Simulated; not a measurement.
# The potential across 1T-SnS₂ under 1T-HfS₂

1T-SnS₂ under 1T-HfS₂ between vacuum on both sides (PBE-D3(BJ), 18 × 18 k-points in the plane). The curve is the electrostatic potential energy of an electron, averaged over planes parallel to the surface; zero is the valence edge.

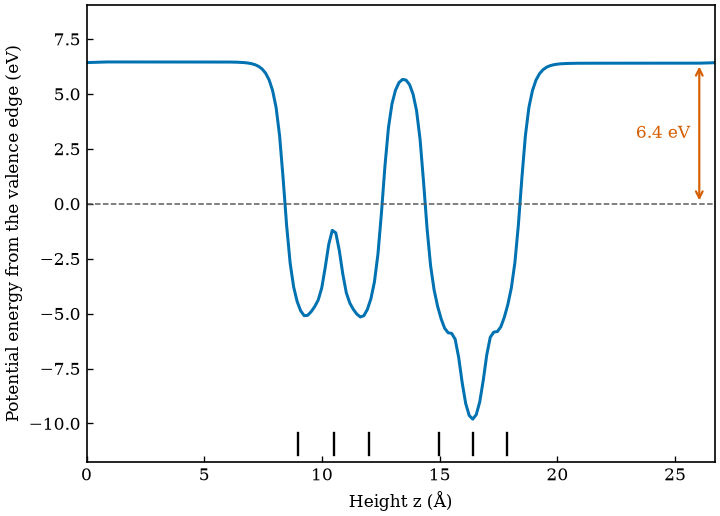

Away from the layers the potential is flat, and its height above the valence edge is the ionisation energy: 6.4 eV on the upper face and 6.5 eV on the lower one. The ticks at the foot mark the six atomic layers, 8.8 Å from the first to the last. Near the atoms the curve depends on how their cores are smoothed; only its flat parts count here. PBE puts the valence edge too high as a rule, so measured ionisation energies tend to be larger. Both sheets share one cell in the plane, so at least one of them is strained.

Unless a measurement is named, the values are calculated.

Run time: 41 s on 4 threads of Intel Xeon at 2.50GHz (Skylake/Cascade Lake), shared host (SCF, bands and DOS, PBE-D3(BJ), HfSnS4, 6 atoms, k-mesh 18×18×1, cutoff 420 eV).
